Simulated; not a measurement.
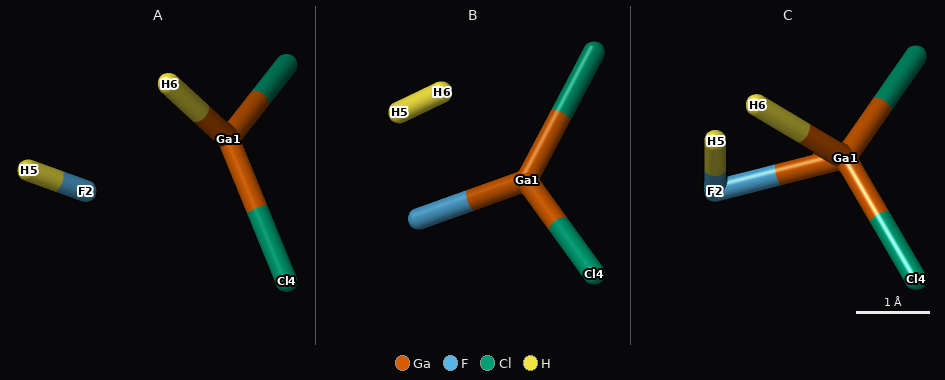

Three geometries of GaH2Cl2F: a saddle point and the two relaxed ends that it joins, in shuffled order. A stick model, seen at a tilt. Sticks join atoms that are closer than about 1.2 times the sum of their covalent radii (a little more with hydrogen).

Stationary points at PBE0-D4/def2-TZVP, single-point energies with CCSD(T)/CBS (def2-TZVPP where no basis is named). The energies are electronic, without zero-point or thermal terms, and both ends are the relaxed geometries reached downhill from the saddle, with any fragments still in contact. CCSD(T)/CBS stands for a frozen-core estimate: MP2 correlation extrapolated from def2-TZVPP and def2-QZVPP, CCSD(T) minus MP2 from the smaller set.

Question: Which frame is the transition state, what reaction does it lead through, and what barrier is to be expected?

Answer: Frame C is the saddle point. Counted by bonded pieces, B holds GaCl₂F + H₂ and A holds GaHCl₂ + HF. From B over the saddle to A, bonds form: Ga–H (2.41 → 1.75 → 1.55 Å), F–H (2.56 → 1.20 → 0.93 Å). Bonds break: F–Ga (1.74 → 1.95 → 2.32 Å), H–H (0.75 → 1.03 → 2.83 Å). The saddle has one imaginary mode, 1104i cm⁻¹. The end A keeps a soft imaginary mode of 114i cm⁻¹, so it isn't quite a minimum. With CCSD(T)/CBS the barrier is 26.7 kcal/mol from B and 19.7 kcal/mol from A, and A lies 6.9 kcal/mol above B.

Cost: 3 of the runs behind this (PBE0-D4/def2-TZVP vibrational analysis; inputs of 6 atoms) took 2.3 to 2.4 min of wall time each, on 4 threads of Intel Xeon at 2.5 GHz. Launch command: `dft run in.yaml --threads 4 --pin off --events-out ev --progress --plain --max-ram 9574MiB`. The hosts were shared, so the times are rough. The program was a development build.
